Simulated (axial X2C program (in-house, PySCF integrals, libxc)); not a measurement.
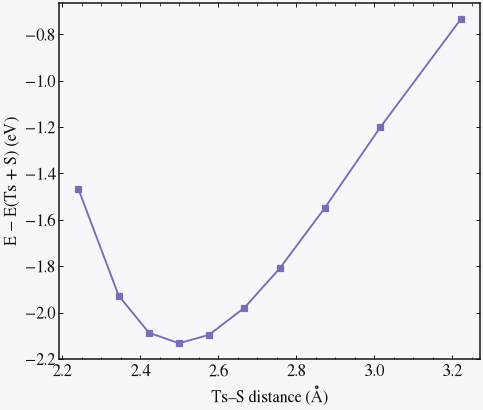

**Figure 1.** Energy at 10 bond lengths, for one set of occupations held fixed; the line joins the points. A polynomial of degree 6 through 9 points gives rₑ = 2.500 Å, ωₑ = 360.4 cm⁻¹, ωₑxₑ = 1.1 cm⁻¹ and Bₑ = 0.09357 cm⁻¹. The minimum lies 2.13 eV below Ts + S, each computed as one determinant at the same level.

## Relativistic diatomic calculation for TsS

System: TsS, single determinant with M_S = 1/2 and |Λ| = 1.
Method: PBE0, spin-free X2C-1e, Ts dyall-cv3z, S dyall-av3z (cores contracted) (axial X2C program (in-house, PySCF integrals, libxc)).

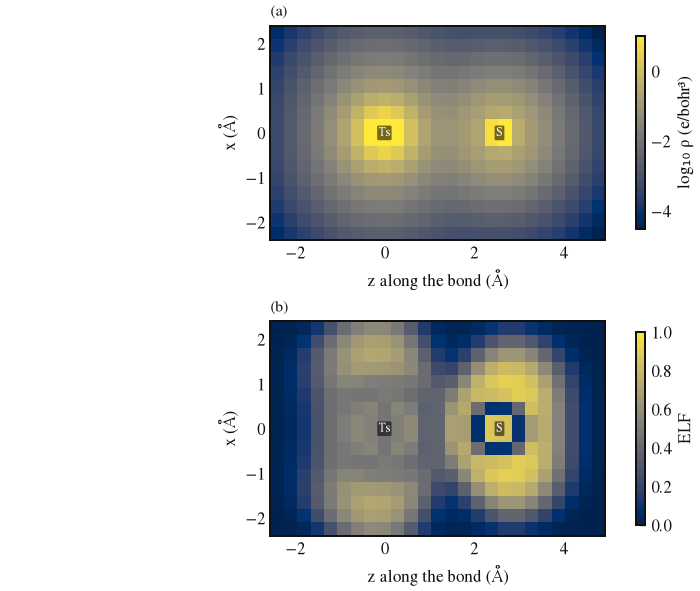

**Figure 2.** (a) electron density on a logarithmic scale; (b) electron localisation function, in a plane that holds the axis, at 2.58 Å, on points 0.3 Å apart (one half computed, the other mirrored); the structure near the nuclei is finer than these points.

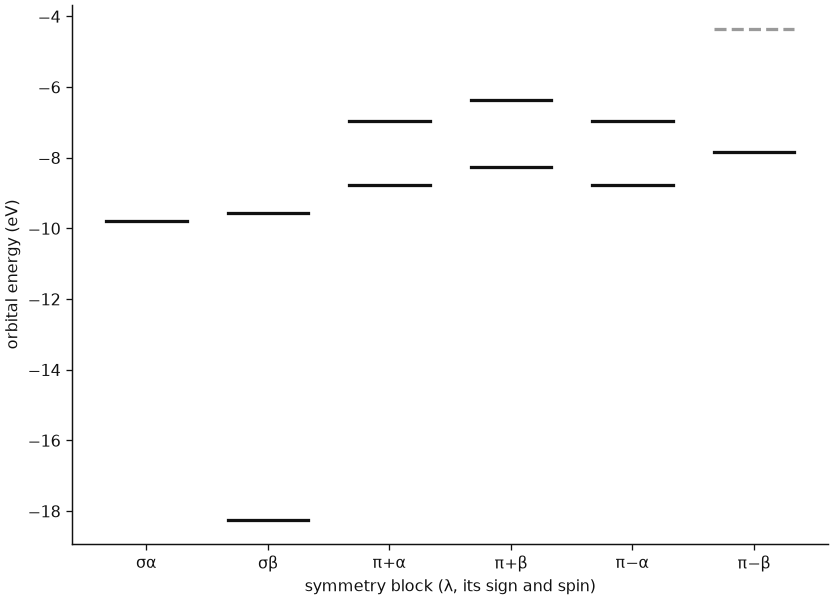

**Figure 3.** Orbital energies near the frontier at 2.58 Å, filled (solid) and empty (dashed); a label such as π−α means λ = −1 and α spin. The highest filled orbital (π+β; 56 % S p, 38 % Ts p) lies at −6.37 eV, the lowest empty one (π−β; 73 % S p, 21 % Ts p) at −4.37 eV.

These pictures come from the run below.

## Input file
```
{"zs": [117, 16], "q": 0, "bas": ["dyall-cv3z", "dyall-av3z"], "levels": ["PBE0", "HF", "PW91"], "cc": true, "r0": 2.68, "thr": -1.0, "nmax": 90, "npts": 10, "nst": 2, "ntry": 6}
```

The line is the task of a batch: nuclear charges, charge, bases, the levels to run, a first guess of the distance and further settings. This report covers PBE0 without spin-orbit coupling. The log is that of the reference distance 2.577 Å, started from orbitals converged before.

Launched within a batch (the task file carries these settings):
```bash
python <driver script> task.json out
```

## The program's output
```
spin-free X2C-1e  PBE0
basis functions 244  fitting functions 1209  grid points 5083
iter        total energy     max residual
   1     -53449.794775841     1.68e-05
   2     -53449.794775850     1.50e-05
   3     -53449.794775858     8.34e-06
   4     -53449.794775862     4.95e-06
   5     -53449.794775865     6.21e-07
   6     -53449.794775865     2.79e-07
converged
one-electron -72273.71598275  Coulomb 19253.52131784  exact exchange -198.85983572  xc functional -615.14840051  nuclear repulsion 384.40812528
```

## The points of the curve

```csv
R (Å),E (hartree),"dipole (D; origin at the first atom, positive when the second is positive)",highest filled (eV),lowest empty (eV)
2.242,−53449.771718,−2.68,−5.82,−3.95
2.345,−53449.788606,−2.69,−6.00,−4.10
2.422,−53449.794462,−2.67,−6.13,−4.20
2.500,−53449.796140,−2.61,−6.25,−4.29
2.577,−53449.794776,−2.54,−6.37,−4.37
2.667,−53449.790487,−2.43,−6.49,−4.44
2.757,−53449.784261,−2.32,−6.60,−4.51
2.873,−53449.774628,−2.17,−6.73,−4.57
3.015,−53449.761875,−2.00,−6.86,−4.61
3.221,−53449.744734,−1.64,−7.00,−4.85
```

## Key numbers

```tsv
quantity	value
outcome	converged
bond length rₑ	2.500 Å
ωₑ	360.4 cm⁻¹
energy at the minimum	−53449.79614 hartree
depth below the fragments	2.13 eV
largest ⟨S²⟩ along the curve	0.99
hardware	1 thread of Arm Neoverse N1, 16 GiB of memory available, shared host
wall time	18 s
peak memory	0.94 GiB
```

## Remarks

⟨S²⟩ reaches 0.99 where a pure state of this multiplicity has 0.75, so the determinant is spin-contaminated.
